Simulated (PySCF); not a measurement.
Excited-state calculation of C₇H₁₂

The run: excited-state calculation of C₇H₁₂ (methylenecyclohexane), SMILES C=C1CCCCC1. Method and program: TDDFT wB97X-D/def2-SVPD, vertical, gas phase, core orbitals frozen in the response (PySCF 2.14.0).

The geometry comes from this level: PBE0-D3(BJ)/def2-SVP.

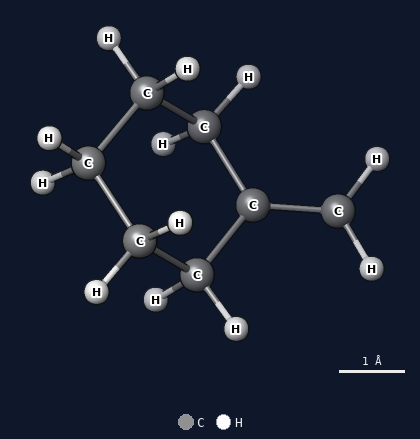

Figure 1. The structure as given in the input (ball-and-stick view, seen at a tilt). Bond lengths as drawn: C–C 1.34 to 1.53 Å and C–H 1.09 to 1.11 Å.

**The input**
```
{"job": {"kind": "uv", "xc": "wB97X-D", "basis": "def2-SVPD", "dynamic": true, "nstates": 6, "ntriplets": 0}, "charge": 0, "multiplicity": 1}
C      1.963391    -1.007353     1.068828
C      1.022494    -0.571713     0.225267
C     -0.201247    -1.374986    -0.121357
C     -1.480405    -0.579248     0.150670
C     -1.451542     0.777551    -0.545041
C     -0.210810     1.574734    -0.156713
C      1.070380     0.782312    -0.428540
H      2.836918    -0.396120     1.314514
H      1.894762    -1.993674     1.537673
H     -0.206983    -2.329686     0.426323
H     -0.165270    -1.623757    -1.199387
H     -2.361661    -1.159440    -0.167532
H     -1.579882    -0.426317     1.239909
H     -2.363044     1.348791    -0.305271
H     -1.459743     0.626122    -1.640306
H     -0.182576     2.535511    -0.695701
H     -0.258053     1.817952     0.919501
H      1.170162     0.641516    -1.521797
H      1.957935     1.342401    -0.096611
```

The first line tells a small driver script what to run in PySCF; the rest is the geometry in Å.

Hardware: 1 CPU thread, shared host.

Launch command:
```bash
OMP_NUM_THREADS=1 python <driver script> task.json out
```

**Output**
```
coarse grid: 15048 points
cycle   1  E = -273.6177591966  dE =  9.618e-01  |g| = 2.655e-01  |ddm| = 7.648e+00
cycle   2  E = -273.6342574078  dE = -1.650e-02  |g| = 1.584e-01  |ddm| = 1.020e+00
cycle   3  E = -273.6406668336  dE = -6.409e-03  |g| = 3.075e-02  |ddm| = 3.572e-01
cycle   4  E = -273.6409595645  dE = -2.927e-04  |g| = 6.644e-03  |ddm| = 1.407e-01
cycle   5  E = -273.6409715531  dE = -1.199e-05  |g| = 1.991e-03  |ddm| = 3.303e-02
cycle   6  E = -273.6409727476  dE = -1.194e-06  |g| = 5.684e-04  |ddm| = 9.761e-03
final grid: 142920 points
cycle   7  E = -273.6892687547  dE = -9.997e-05  |g| = 2.870e-03  |ddm| = 1.985e-01
cycle   8  E = -273.6892711014  dE = -2.347e-06  |g| = 1.665e-03  |ddm| = 2.213e-02
cycle   9  E = -273.6892717348  dE = -6.335e-07  |g| = 4.469e-04  |ddm| = 4.733e-03
cycle  10  E = -273.6892718006  dE = -6.579e-08  |g| = 8.754e-05  |ddm| = 2.136e-03
cycle  11  E = -273.6892718028  dE = -2.156e-09  |g| = 3.629e-05  |ddm| = 3.517e-04
cycle  12  E = -273.6892718032  dE = -3.945e-10  |g| = 1.205e-05  |ddm| = 1.477e-04
```

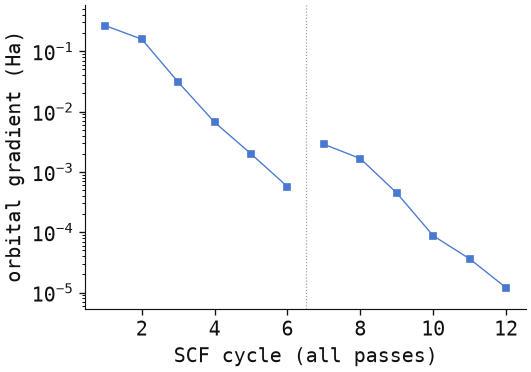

Figure 2. Convergence of the self-consistent field: orbital gradient against the SCF cycle. The dotted line marks the change from a coarse to the final integration grid. The first 6 cycles use a coarse grid, the final grid takes over at cycle 7, and the field converges after 12 cycles in all.

```
converged SCF energy = -273.6892718032

Static polarisability (au): isotropic 82.368, principal 68.747 80.247 98.110

Singlet excitations
state   eV       nm        f      main configurations
  1   6.9963    177.2   0.32726   H->L 0.89
  2   7.2373    171.3   0.14149   H->L+1 0.85
  3   7.7265    160.5   0.00047   H-1->L 0.73, H-1->L+1 0.11
  4   8.1385    152.3   0.01173   H->L+3 0.75, H->L+6 0.14
  5   8.2236    150.8   0.01570   H->L+2 0.49, H->L+4 0.25
  6   8.2929    149.5   0.04108   H->L+4 0.41, H-2->L 0.31, H->L+5 0.08
```

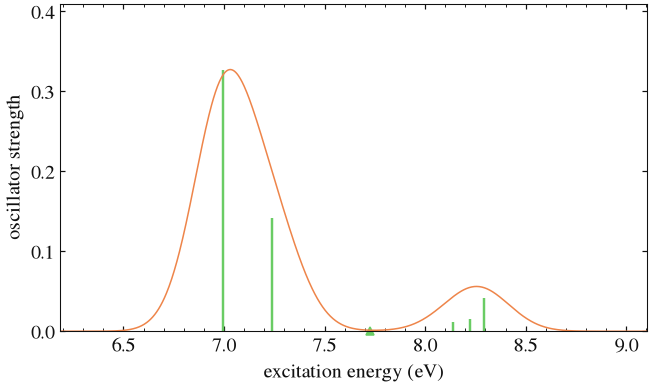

Figure 3. Computed excitations as sticks (degenerate states added up, dark ones marked on the axis), with a Gaussian envelope of 0.35 eV full width at half maximum, scaled to the tallest. Of the 6 states the lowest lies at 7.00 eV (f = 0.327); the strongest line is at 7.00 eV, or 177 nm (f = 0.327).

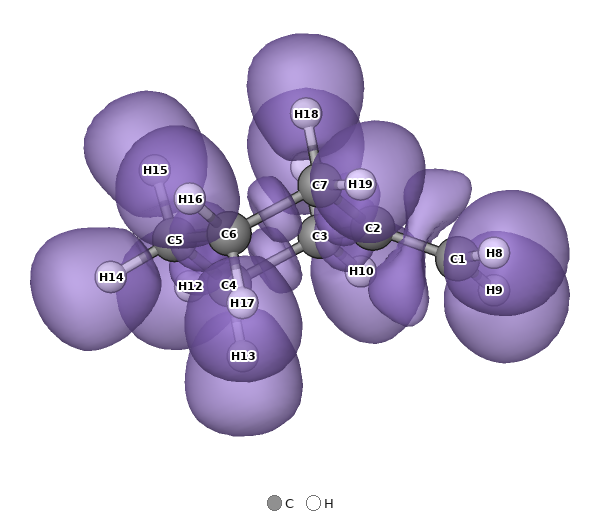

Figure 4. Isosurface of the ELF at 0.75 (purple), seen from the side. Only the valence region is drawn (cores and ρ < 0.01 e/Å³ removed). The ELF exceeds this value in seven regions between bonded C–C atoms (shared pairs) and twelve regions around hydrogen nuclei. Profiles from the grid: C–C (1.34 Å): the ELF peaks at about 0.90 between the atoms (a double or triple bond).

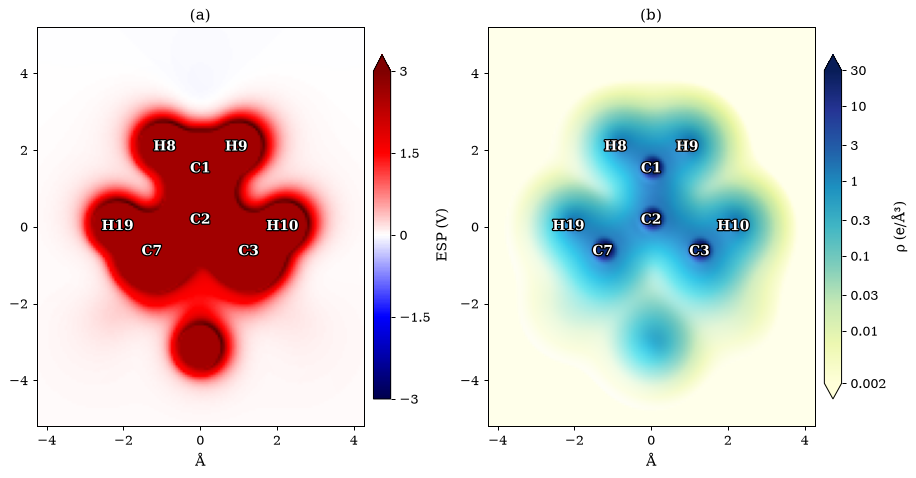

Figure 5. (a) electrostatic potential; (b) electron density on the plane of atoms C2, C7 and H19. C–C (1.34 Å): ρ is about 2.3 e/Å³ halfway. C–C (1.50 Å): ρ is about 1.7 e/Å³ halfway. The potential has no marked negative region in this plane.

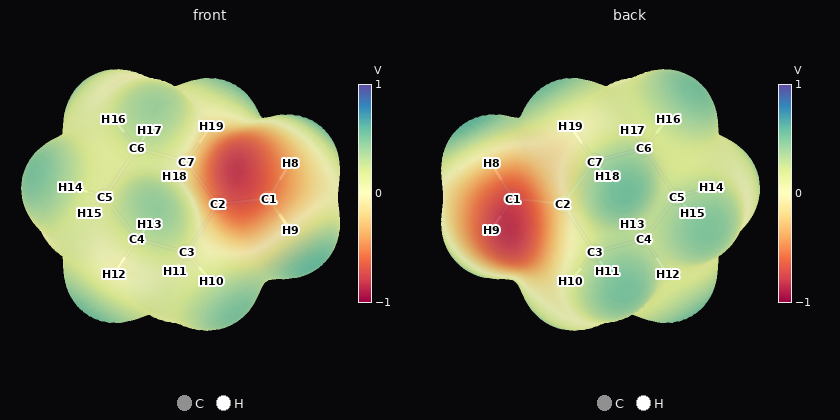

Figure 6. The molecular electrostatic potential painted on the density surface at 0.002 e/bohr³, seen at a tilt and from behind; the colour scale runs from red (negative) to blue (positive). Its dipole moment is 0.70 D.

**Key numbers**

- outcome: converged
- total energy: −273.689272 hartree
- HOMO: −8.82 eV
- LUMO: 2.03 eV
- dipole moment: 0.70 D
- mean polarisability: 82.37 a.u.
- lowest excitation: 7.00 eV
- wall time: 2 min
- peak memory: 1.1 GiB

Hardware used: one thread of AMD EPYC. The machine was shared with other jobs.
